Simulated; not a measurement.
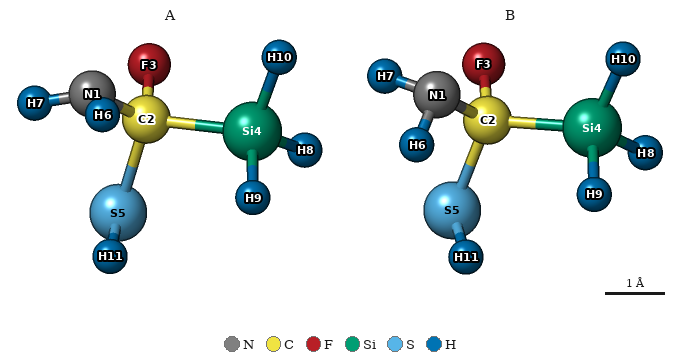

Two geometries of CH6FNSSi (coarse preliminary run), drawn at one scale. One is the start of a relaxation, the other its converged end. Style: ball-and-stick. Shown face on.

These are results of RKS PBE-D4/def2-SVP, not measurements. (force threshold 0.03 eV/Å; at most 200 steps)

Which geometry has the lower energy?

Structure A is the relaxed one. The start comes from a force field. Over 11 geometry steps the energy falls by 9.52 kcal/mol. The largest force component goes from 1.7 to 0.023 eV/Å. The largest move after the best rigid fit is that of H6, 0.75 Å. By element the largest moves are H 0.75 Å, S 0.23 Å, F 0.16 Å, N 0.15 Å, Si 0.10 Å, C 0.03 Å. Near-neighbour distances that change, for instance: C2–S5 1.811 → 1.907 Å, Si4–H10 1.446 → 1.506 Å, C2–F3 1.346 → 1.404 Å, C2–Si4 1.872 → 1.928 Å. Bond angles that change, for instance: H6–N1–H7 100.8° → 110.8°, C2–N1–H7 103.5° → 113.4°, C2–N1–H6 107.4° → 114.8°. Among other motions, groups turn about N1–C2 by about 45°.

Run time: a run of the calculation behind this (11 atoms in its input) took 19 s on 4 threads of Arm Neoverse V1. Launch command: `dft run in.yaml --threads 4 --pin off --events-out ev --progress --plain --max-ram 10444MiB`. The host was shared, so the time is rough. The program was a development build.
